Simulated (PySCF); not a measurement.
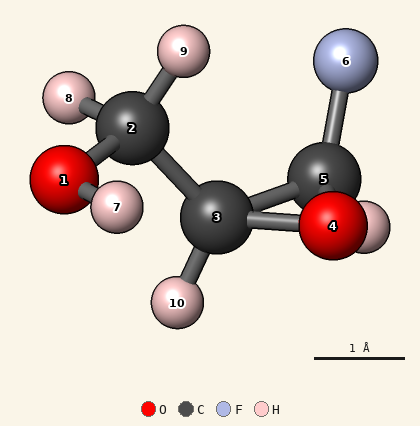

Figure 1. The input geometry (ball-and-stick view, seen at a tilt; atoms are numbered from 1 in the order of the input).

**Spin–spin coupling calculation of C$_{3}$H$_{5}$FO$_{2}$**

System: C$_{3}$H$_{5}$FO$_{2}$.
Method: wB97X/6-31G indirect spin-spin coupling, non-relativistic, gas phase (PySCF 2.14.0).

The geometry comes from this level: GFN2-xTB. Figures and captions count atoms from 1; the log counts them from 0 in places.

**The input**
```
{"job": {"kind": "j", "xc": "wB97X", "basis": "6-31G"}, "charge": 0, "multiplicity": 1}
O      2.078622    -0.159337    -0.613513
C      0.952796    -0.481239     0.156637
C     -0.327918     0.020436    -0.483783
O     -0.781516     1.309230    -0.109250
C     -1.535793     0.250362     0.307073
F     -1.505132    -0.027041     1.632168
H      2.147088     0.800560    -0.679485
H      0.925021    -1.573047     0.209827
H      1.030798    -0.074993     1.173732
H     -0.433700    -0.203731    -1.541979
H     -2.544842     0.141471    -0.077390
```

The first line tells a small driver script what to run in PySCF; the rest is the geometry in Å.

Command:
```bash
OMP_NUM_THREADS=1 python <driver script> task.json out
```

**Log**
```
coarse grid: 9616 points
cycle   1  E = -367.1823191413  dE =  1.419e+00  |g| = 9.524e-01  |ddm| = 3.137e+00
cycle   2  E = -367.1708969645  dE =  1.142e-02  |g| = 1.079e+00  |ddm| = 1.850e+00
cycle   3  E = -367.3793461266  dE = -2.084e-01  |g| = 4.970e-02  |ddm| = 9.005e-01
cycle   4  E = -367.3796900126  dE = -3.439e-04  |g| = 4.291e-02  |ddm| = 8.879e-02
cycle   5  E = -367.3800323826  dE = -3.424e-04  |g| = 6.235e-03  |ddm| = 3.692e-02
cycle   6  E = -367.3800420696  dE = -9.687e-06  |g| = 1.917e-03  |ddm| = 1.017e-02
final grid: 94504 points
cycle   7  E = -367.3380977032  dE = -5.367e-05  |g| = 6.753e-03  |ddm| = 2.345e-02
cycle   8  E = -367.3380984821  dE = -7.789e-07  |g| = 7.222e-03  |ddm| = 1.109e-02
cycle   9  E = -367.3381065718  dE = -8.090e-06  |g| = 4.390e-04  |ddm| = 5.153e-03
cycle  10  E = -367.3381066265  dE = -5.480e-08  |g| = 3.498e-04  |ddm| = 1.103e-03
cycle  11  E = -367.3381066528  dE = -2.628e-08  |g| = 6.541e-05  |ddm| = 3.566e-04
cycle  12  E = -367.3381066540  dE = -1.174e-09  |g| = 1.714e-05  |ddm| = 1.062e-04
cycle  13  E = -367.3381066542  dE = -1.609e-10  |g| = 4.215e-06  |ddm| = 6.032e-05
```

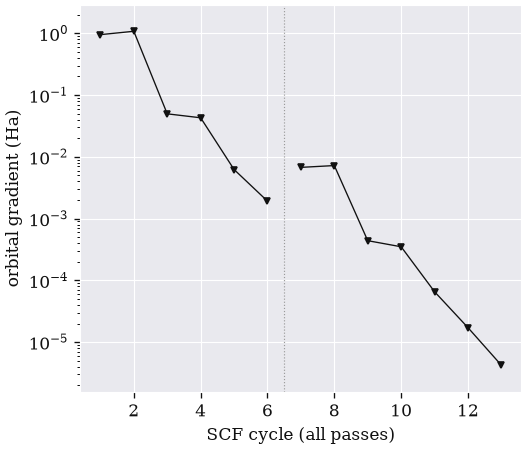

Figure 2. Convergence of the self-consistent field: orbital gradient against the SCF cycle. The dotted line marks the change from a coarse to the final integration grid. The first 6 cycles use a coarse grid, the final grid takes over at cycle 7, and the field converges after 13 cycles in all.

```
converged SCF energy = -367.3381066542

Indirect spin-spin couplings (Hz)
  i      j    bonds     total        FC       PSO       DSO        SD
  0 O    1 C    1     15.161    16.510    -1.221    -0.128         -
  0 O    2 C    2     -1.148    -1.352     0.221    -0.017         -
  0 O    4 C    3     -0.731    -0.857     0.086     0.041         -
  0 O    5 F    4      0.385     0.200     0.010     0.120     0.056
  0 O    6 H    1    -58.777   -48.603    -9.595    -0.580         -
  0 O    7 H    2    -12.781   -12.076    -0.790     0.085         -
  0 O    8 H    2     -2.120    -1.783    -0.465     0.128         -
  0 O    9 H    3     -0.879    -0.848    -0.019    -0.012         -
  1 C    2 C    1     55.262    55.817    -0.856     0.301         -
  1 C    3 O    2     -2.937    -2.833    -0.097    -0.007         -
  1 C    4 C    2     -0.577    -0.579    -0.019     0.021         -
  1 C    5 F    3     -4.843    -4.409    -0.574     0.130     0.009
  1 C    6 H    2     -0.839    -0.679     0.295    -0.454         -
  1 C    7 H    1    151.731   150.326     0.294     1.111         -
  1 C    8 H    1    151.830   150.355     0.301     1.174         -
  1 C    9 H    2      1.278     1.328     0.035    -0.085         -
  1 C   10 H    3     -0.727    -0.497     0.189    -0.418         -
  2 C    3 O    1     20.780    22.427    -1.487    -0.160         -
  2 C    4 C    1     37.654    37.999    -0.674     0.329         -
  2 C    5 F    2     18.417    16.888     2.900    -0.056    -1.315
  2 C    6 H    3      0.254     0.214    -0.095     0.136         -
  2 C    7 H    2      0.141    -0.013     0.059     0.094         -
  2 C    8 H    2     -3.688    -3.735    -0.042     0.089         -
  2 C    9 H    1    168.536   167.089     0.132     1.315         -
  2 C   10 H    2      0.959     1.114     0.126    -0.281         -
  3 O    4 C    1     25.767    23.151     2.794    -0.177         -
  3 O    5 F    2    -35.371   -14.347   -15.768     0.062    -5.318
  3 O    6 H    4     -0.283    -0.112    -0.037    -0.134         -
  3 O    7 H    3     -2.995    -3.229    -0.012     0.246         -
  3 O    8 H    3     -1.452    -1.331    -0.043    -0.078         -
  3 O    9 H    2     -6.215    -5.495    -0.837     0.117         -
  3 O   10 H    2     -7.347    -7.365    -0.159     0.177         -
  4 C    5 F    1   -278.615  -293.919     3.118     1.235    10.950
  4 C    6 H    4     -0.558    -0.369     0.070    -0.258         -
  4 C    7 H    3      1.160     1.197     0.027    -0.063         -
  4 C    8 H    3      0.302     0.244    -0.037     0.094         -
  4 C    9 H    2     -1.929    -1.981     0.184    -0.132         -
  4 C   10 H    1    208.765   207.470    -0.147     1.442         -
  5 F    6 H    5     -0.445    -0.155     0.621    -0.783    -0.128
  5 F    7 H    4     -0.303     0.100    -0.308     0.024    -0.119
  5 F    8 H    4      4.400     3.792    -0.431     1.297    -0.257
  5 F    9 H    3     -5.954    -5.112     1.455    -2.002    -0.295
  5 F   10 H    2     73.840    74.176     3.499    -0.924    -2.911
  6 H    7 H    3     12.699    15.753     1.347    -4.401         -
  6 H    8 H    3      0.923     1.408     0.127    -0.612         -
  6 H    9 H    4     -0.426    -0.138     0.052    -0.340         -
  6 H   10 H    5     -0.889    -0.041     0.523    -1.372         -
  7 H    8 H    2    -16.022   -15.180     0.842    -1.685         -
  7 H    9 H    3      0.849     1.075     0.284    -0.510         -
  7 H   10 H    4     -0.205     0.516     0.450    -1.172         -
  8 H    9 H    3      6.141     7.770     1.035    -2.664         -
  8 H   10 H    4     -1.005     0.213     0.697    -1.914         -
  9 H   10 H    3      1.922     2.057     0.172    -0.307         -
```

**Key numbers**

- outcome: converged
- total energy: −367.338107 hartree
- HOMO: −10.36 eV
- LUMO: 4.24 eV
- dipole moment: 1.63 D
- hardware: 1 CPU thread, shared host
- wall time: 4.7 s
- peak memory: 0.42 GiB

**Remarks**

Settings chosen away from the usual ones: wB97X/6-31G.

Hardware used: one thread of Arm Neoverse V2. The machine was shared with other jobs.
